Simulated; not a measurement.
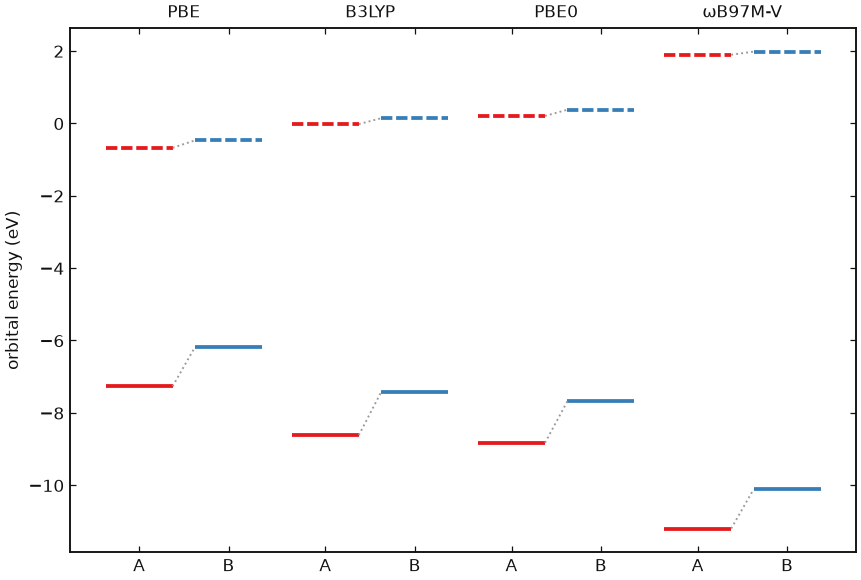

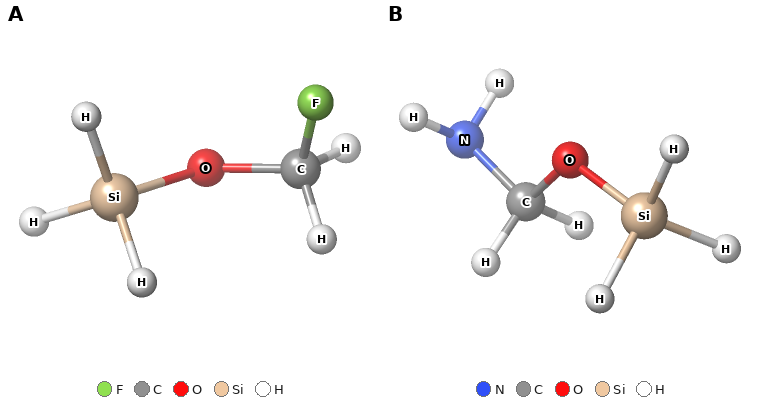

One change: A, CH₅FOSi (SMILES FCO[SiH3]), becomes B, CH₇NOSi (SMILES NCO[SiH3]). F on C is replaced by NH₂. HOMO (solid) and LUMO (dashed) computed in def2-TZVPP at PBE0-D4/def2-TZVP geometries, both minima by their frequencies, gas phase. Empty levels above zero depend strongly on the basis.

> What does the change do to HOMO and LUMO?

PBE: the HOMO rises by 1.08 eV, the LUMO rises by 0.21 eV, and the separation goes from 6.59 to 5.71 eV. B3LYP: the HOMO rises by 1.19 eV, the LUMO rises by 0.16 eV, and the separation goes from 8.60 to 7.56 eV. PBE0: the HOMO rises by 1.15 eV, the LUMO rises by 0.17 eV, and the separation goes from 9.03 to 8.06 eV. ωB97M-V: the HOMO rises by 1.08 eV, the LUMO rises by 0.09 eV, and the separation goes from 13.09 to 12.10 eV.

> Do the functionals agree on the effect?

They agree on the direction for both levels; the HOMO shift lies between 1.08 and 1.19 eV and the LUMO shift between 0.09 and 0.21 eV, while the separations themselves differ by up to 6.5 eV between functionals.

Note: one conformer of each flexible molecule.
